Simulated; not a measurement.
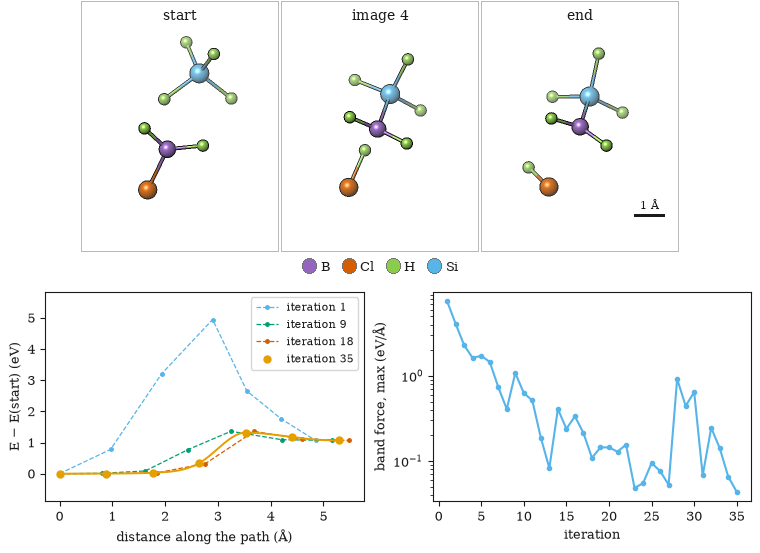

A search for the minimum-energy path of BSiH₆Cl, made up at the start of BH₂Cl and SiH$_{4}$ by the nudged elastic band. Images are numbered from 0 (start) to 6 (end). The plot follows the band through its iterations. Style: ball-and-stick. Shown from a free direction.

All numbers below come from RKS BLYP-D4/cc-pVDZ. Run with 5 movable images; climbing image; force threshold 0.05 eV/Å; iteration limit 60; starting path through a guess of the saddle point.

Judge this run.

The result is final at these settings. The band converged in 35 iterations. The largest component of the band force went from 7.5 to 0.043 eV/Å. The climbing image converged on the top of the path. Its vibrational analysis gives one imaginary mode (324i cm⁻¹), as a transition state must have. The first iteration put the highest image at 4.95 eV. The highest point, image 4, lies 1.32 eV above the start and 0.25 eV above the end; the end is at +1.07 eV relative to the start.

Limits of the set-up: the start holds two separate molecules, 2.4 Å apart at their closest, whose relative position is a soft coordinate.

Cost: 6.6 min on 1 thread of Arm Neoverse V2, on a shared host, peak memory 0.13 GiB.
